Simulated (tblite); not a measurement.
# C₆H₁₄O₂S: geometry relaxation (part 2 of 2)

C₆H₁₄O₂S, SMILES CCCS(=O)(=O)CCC; GFN2-xTB geometry optimisation, gas phase (tblite 0.8.0). 

Geometry of the input (Å):
```
C  -3.1312  1.0766  0.2328
C  -2.7600  -0.3762  0.0429
C  -1.4134  -0.5839  -0.6579
S  -0.0066  -0.1193  0.3199
O  0.0611  1.3189  0.3810
O  -0.0461  -0.9185  1.5407
C  1.3597  -0.7079  -0.6694
C  2.7128  -0.6326  0.0482
C  3.2321  0.7771  0.2247
H  -3.1090  1.6172  -0.7138
H  -4.1626  1.1499  0.6240
H  -2.4838  1.5809  0.9463
H  -3.5427  -0.8649  -0.5327
H  -2.7420  -0.8776  1.0269
H  -1.3801  0.0034  -1.5892
H  -1.3064  -1.6412  -0.8887
H  1.1414  -1.7539  -0.9016
H  1.3632  -0.1396  -1.5956
H  3.4377  -1.1909  -0.5479
H  2.6595  -1.1289  1.0272
H  4.2471  0.7631  0.6166
H  2.6188  1.3471  0.9378
H  3.2459  1.3281  -0.7156
```

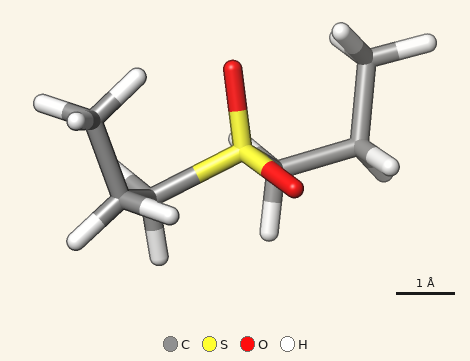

The geometry at step 72 of the log (stick view, seen at a tilt).

**Trajectory as extended XYZ, continued**
```
23
Properties=species:S:1:pos:R:3:forces:R:3 step=45 energy=-853.17924
C    -3.0616    1.0882    0.2552   -0.0040   0.0010   0.0020
C    -2.7323   -0.3889    0.0756   -0.0090   0.0100   0.0080
C    -1.4659   -0.5939   -0.7371   -0.0100   0.0030   0.0030
S    -0.0070   -0.1586    0.2785   -0.0120  -0.0050   0.0170
O     0.0593    1.2706    0.4325    0.0030   0.0230   0.0010
O    -0.0427   -0.9443    1.4825    0.0020  -0.0050  -0.0120
C     1.4026   -0.7272   -0.7401    0.0020   0.0040  -0.0010
C     2.6837   -0.6403    0.0697    0.0150   0.0050   0.0120
C     3.1496    0.7992    0.2483    0.0070   0.0090   0.0020
H    -3.2713    1.5562   -0.7049    0.0000  -0.0170  -0.0010
H    -3.9342    1.2058    0.8929   -0.0010  -0.0060  -0.0050
H    -2.2218    1.6021    0.7130   -0.0070   0.0060  -0.0070
H    -3.5662   -0.9007   -0.4135    0.0010   0.0060   0.0090
H    -2.5744   -0.8496    1.0531   -0.0070  -0.0090  -0.0040
H    -1.4304    0.0374   -1.6203   -0.0140   0.0080   0.0000
H    -1.3281   -1.6382   -1.0043   -0.0020  -0.0030  -0.0070
H     1.1679   -1.7539   -1.0072    0.0010  -0.0100  -0.0070
H     1.4237   -0.0952   -1.6230    0.0150   0.0120  -0.0080
H     3.4651   -1.2272   -0.4206    0.0120  -0.0030   0.0010
H     2.4856   -1.0847    1.0470    0.0040  -0.0120   0.0090
H     4.0315    0.8353    0.8827    0.0040  -0.0090   0.0000
H     2.3633    1.3894    0.7085   -0.0010   0.0080  -0.0020
H     3.3987    1.2456   -0.7123    0.0010  -0.0130  -0.0100
23
Properties=species:S:1:pos:R:3:forces:R:3 step=54 energy=-853.17992
C    -3.0653    1.0874    0.2557   -0.0060  -0.0050  -0.0030
C    -2.7346   -0.3894    0.0793    0.0000  -0.0040   0.0020
C    -1.4692   -0.5914   -0.7364   -0.0130  -0.0030  -0.0060
S    -0.0071   -0.1576    0.2769   -0.0060   0.0010   0.0090
O     0.0592    1.2716    0.4336    0.0030   0.0140  -0.0010
O    -0.0427   -0.9462    1.4788    0.0010  -0.0050  -0.0040
C     1.4063   -0.7250   -0.7395    0.0010  -0.0020  -0.0060
C     2.6864   -0.6414    0.0734    0.0000  -0.0060   0.0020
C     3.1533    0.7979    0.2486    0.0070   0.0020  -0.0020
H    -3.2757    1.5467   -0.7082   -0.0030   0.0080   0.0030
H    -3.9388    1.2056    0.8916   -0.0030  -0.0010   0.0010
H    -2.2269    1.6064    0.7105   -0.0070  -0.0020  -0.0070
H    -3.5696   -0.8996   -0.4097    0.0070  -0.0050   0.0020
H    -2.5772   -0.8534    1.0550    0.0030   0.0050   0.0080
H    -1.4418    0.0428   -1.6181    0.0080   0.0030   0.0010
H    -1.3306   -1.6346   -1.0077   -0.0020   0.0000  -0.0040
H     1.1702   -1.7505   -1.0106    0.0040  -0.0040  -0.0040
H     1.4354   -0.0909   -1.6210   -0.0050   0.0070  -0.0030
H     3.4688   -1.2270   -0.4171    0.0020  -0.0100  -0.0010
H     2.4886   -1.0881    1.0496   -0.0040   0.0010   0.0130
H     4.0358    0.8347    0.8816    0.0080  -0.0030   0.0070
H     2.3683    1.3925    0.7055    0.0000   0.0020   0.0000
H     3.4024    1.2365   -0.7154    0.0070   0.0080  -0.0080
23
Properties=species:S:1:pos:R:3:forces:R:3 step=63 energy=-853.18043
C    -3.0768    1.0851    0.2538    0.0040  -0.0060  -0.0030
C    -2.7373   -0.3905    0.0828    0.0090  -0.0050  -0.0010
C    -1.4728   -0.5875   -0.7367   -0.0090   0.0000  -0.0100
S    -0.0070   -0.1571    0.2744   -0.0040  -0.0060   0.0130
O     0.0593    1.2720    0.4336    0.0010   0.0040   0.0000
O    -0.0428   -0.9485    1.4745    0.0020  -0.0020   0.0090
C     1.4102   -0.7216   -0.7400   -0.0020   0.0000  -0.0080
C     2.6889   -0.6427    0.0768   -0.0090  -0.0080  -0.0020
C     3.1641    0.7946    0.2467   -0.0020   0.0010  -0.0010
H    -3.2906    1.5425   -0.7102   -0.0080  -0.0050  -0.0030
H    -3.9492    1.2022    0.8917    0.0040  -0.0060  -0.0010
H    -2.2387    1.6081    0.7043   -0.0060   0.0070   0.0040
H    -3.5690   -0.9115   -0.4004    0.0040   0.0100   0.0000
H    -2.5742   -0.8474    1.0610    0.0110   0.0010   0.0030
H    -1.4472    0.0526   -1.6139    0.0030   0.0040  -0.0060
H    -1.3359   -1.6288   -1.0165    0.0060   0.0020   0.0050
H     1.1765   -1.7456   -1.0190   -0.0060   0.0010   0.0030
H     1.4419   -0.0817   -1.6172   -0.0020   0.0040  -0.0060
H     3.4674   -1.2384   -0.4081    0.0050   0.0060  -0.0040
H     2.4864   -1.0830    1.0551   -0.0130   0.0020   0.0080
H     4.0450    0.8308    0.8822    0.0050  -0.0080   0.0050
H     2.3799    1.3934    0.6994   -0.0030   0.0090   0.0050
H     3.4172    1.2301   -0.7178    0.0080  -0.0030  -0.0100
23
Properties=species:S:1:pos:R:3:forces:R:3 step=72 energy=-853.18104
C    -3.0900    1.0811    0.2514    0.0040  -0.0040   0.0000
C    -2.7336   -0.3910    0.0867    0.0040  -0.0030  -0.0010
C    -1.4726   -0.5817   -0.7391   -0.0050   0.0040  -0.0040
S    -0.0070   -0.1561    0.2743   -0.0020   0.0010   0.0040
O     0.0596    1.2724    0.4382    0.0010   0.0050   0.0010
O    -0.0428   -0.9511    1.4720    0.0000  -0.0030  -0.0020
C     1.4104   -0.7162   -0.7424   -0.0010   0.0060  -0.0030
C     2.6853   -0.6430    0.0805   -0.0040  -0.0060  -0.0020
C     3.1767    0.7896    0.2442   -0.0030  -0.0010   0.0020
H    -3.3157    1.5296   -0.7142   -0.0030  -0.0020   0.0030
H    -3.9611    1.1878    0.8929    0.0040   0.0040  -0.0010
H    -2.2579    1.6187    0.6960    0.0020   0.0020  -0.0010
H    -3.5649   -0.9210   -0.3870    0.0100  -0.0080   0.0020
H    -2.5568   -0.8397    1.0665   -0.0060  -0.0040  -0.0010
H    -1.4485    0.0652   -1.6115    0.0010   0.0010  -0.0050
H    -1.3352   -1.6210   -1.0264    0.0050   0.0070   0.0070
H     1.1761   -1.7382   -1.0291   -0.0030   0.0080   0.0070
H     1.4442   -0.0698   -1.6148    0.0000   0.0010  -0.0070
H     3.4628   -1.2474   -0.3950   -0.0040  -0.0120  -0.0010
H     2.4705   -1.0736    1.0607    0.0020  -0.0050   0.0020
H     4.0550    0.8152    0.8841    0.0020   0.0040   0.0030
H     2.3991    1.4018    0.6902   -0.0060   0.0060   0.0000
H     3.4417    1.2154   -0.7217    0.0020  -0.0020  -0.0020
23
Properties=species:S:1:pos:R:3:forces:R:3 step=81 energy=-853.18128
C    -3.0943    1.0785    0.2503    0.0010  -0.0060   0.0010
C    -2.7313   -0.3924    0.0880    0.0020  -0.0010  -0.0020
C    -1.4708   -0.5766   -0.7401   -0.0100  -0.0020   0.0000
S    -0.0066   -0.1512    0.2744   -0.0050   0.0000   0.0030
O     0.0596    1.2767    0.4442    0.0020   0.0040  -0.0020
O    -0.0428   -0.9515    1.4687    0.0020   0.0030   0.0020
C     1.4094   -0.7109   -0.7434   -0.0030   0.0000   0.0000
C     2.6831   -0.6440    0.0819   -0.0030  -0.0080  -0.0040
C     3.1811    0.7866    0.2433   -0.0040  -0.0020   0.0010
H    -3.3268    1.5227   -0.7158   -0.0010  -0.0010   0.0070
H    -3.9626    1.1839    0.8958    0.0000   0.0000  -0.0020
H    -2.2629    1.6215    0.6900    0.0010  -0.0030  -0.0070
H    -3.5597   -0.9295   -0.3829    0.0050   0.0050   0.0020
H    -2.5503   -0.8391    1.0681   -0.0020   0.0030  -0.0050
H    -1.4501    0.0703   -1.6128    0.0010  -0.0040   0.0070
H    -1.3294   -1.6155   -1.0266    0.0030   0.0050  -0.0020
H     1.1709   -1.7321   -1.0291    0.0000   0.0050  -0.0010
H     1.4461   -0.0651   -1.6163    0.0010  -0.0010   0.0040
H     3.4565   -1.2553   -0.3911    0.0070  -0.0020  -0.0020
H     2.4638   -1.0726    1.0621    0.0010   0.0020   0.0010
H     4.0564    0.8113    0.8873    0.0030  -0.0010   0.0010
H     2.4043    1.4040    0.6837   -0.0070   0.0030  -0.0010
H     3.4519    1.2074   -0.7231    0.0050   0.0010   0.0000
23
Properties=species:S:1:pos:R:3:forces:R:3 step=90 energy=-853.18137
C    -3.0959    1.0763    0.2499    0.0000  -0.0030  -0.0010
C    -2.7310   -0.3941    0.0883    0.0030   0.0000  -0.0030
C    -1.4701   -0.5748   -0.7397   -0.0030  -0.0010  -0.0010
S    -0.0065   -0.1478    0.2756   -0.0040   0.0000  -0.0010
O     0.0599    1.2802    0.4443    0.0010   0.0010  -0.0040
O    -0.0426   -0.9470    1.4708    0.0010   0.0030  -0.0020
C     1.4086   -0.7089   -0.7430   -0.0050   0.0000   0.0000
C     2.6825   -0.6457    0.0820   -0.0040  -0.0050  -0.0030
C     3.1823    0.7844    0.2427    0.0020  -0.0010   0.0000
H    -3.3340    1.5193   -0.7153    0.0000  -0.0030  -0.0010
H    -3.9618    1.1814    0.8986    0.0040   0.0010   0.0050
H    -2.2625    1.6208    0.6838   -0.0050   0.0010   0.0020
H    -3.5585   -0.9326   -0.3823    0.0040   0.0010   0.0010
H    -2.5489   -0.8396    1.0687   -0.0020   0.0010  -0.0060
H    -1.4506    0.0735   -1.6113    0.0020   0.0000   0.0050
H    -1.3249   -1.6125   -1.0287   -0.0040   0.0020   0.0020
H     1.1667   -1.7286   -1.0311    0.0060   0.0010   0.0010
H     1.4471   -0.0616   -1.6146   -0.0010   0.0000   0.0020
H     3.4553   -1.2585   -0.3902    0.0020  -0.0010  -0.0030
H     2.4623   -1.0727    1.0626    0.0000  -0.0010   0.0010
H     4.0551    0.8085    0.8899    0.0030   0.0020   0.0080
H     2.4041    1.4038    0.6782    0.0000   0.0020   0.0020
H     3.4588    1.2032   -0.7228    0.0000   0.0000  -0.0050
23
Properties=species:S:1:pos:R:3:forces:R:3 step=99 energy=-853.18144
C    -3.0974    1.0746    0.2501   -0.0010   0.0000   0.0000
C    -2.7309   -0.3953    0.0882    0.0020   0.0000   0.0000
C    -1.4697   -0.5737   -0.7394    0.0010   0.0000   0.0000
S    -0.0066   -0.1451    0.2758   -0.0010   0.0000  -0.0020
O     0.0600    1.2835    0.4400    0.0000  -0.0010  -0.0010
O    -0.0424   -0.9410    1.4730    0.0000   0.0030  -0.0020
C     1.4081   -0.7076   -0.7426   -0.0030   0.0000  -0.0010
C     2.6822   -0.6470    0.0821   -0.0020  -0.0010   0.0000
C     3.1838    0.7825    0.2430    0.0010   0.0010   0.0000
H    -3.3404    1.5153   -0.7149   -0.0020   0.0020   0.0010
H    -3.9598    1.1795    0.9033   -0.0010   0.0000   0.0010
H    -2.2632    1.6213    0.6796    0.0000  -0.0010   0.0000
H    -3.5573   -0.9347   -0.3830    0.0010   0.0020   0.0020
H    -2.5485   -0.8411    1.0682   -0.0010  -0.0010  -0.0010
H    -1.4498    0.0766   -1.6094   -0.0020  -0.0030  -0.0010
H    -1.3241   -1.6108   -1.0298    0.0000   0.0010   0.0000
H     1.1661   -1.7267   -1.0326    0.0000   0.0000   0.0010
H     1.4465   -0.0584   -1.6127    0.0020  -0.0020  -0.0020
H     3.4539   -1.2607   -0.3910    0.0020   0.0000   0.0010
H     2.4615   -1.0741    1.0625    0.0000  -0.0010   0.0010
H     4.0536    0.8070    0.8943    0.0020  -0.0010   0.0030
H     2.4048    1.4042    0.6741   -0.0010   0.0000   0.0010
H     3.4648    1.1988   -0.7224    0.0020   0.0020  -0.0010
```

**Results in brief**

| quantity | value |
| --- | --- |
| outcome | converged |
| total energy | −853.1814 eV |
| wall time | 0.67 s |
| peak memory | 0.2 GiB |

Hardware used: one thread of Arm Neoverse V2. The host was shared with other jobs.
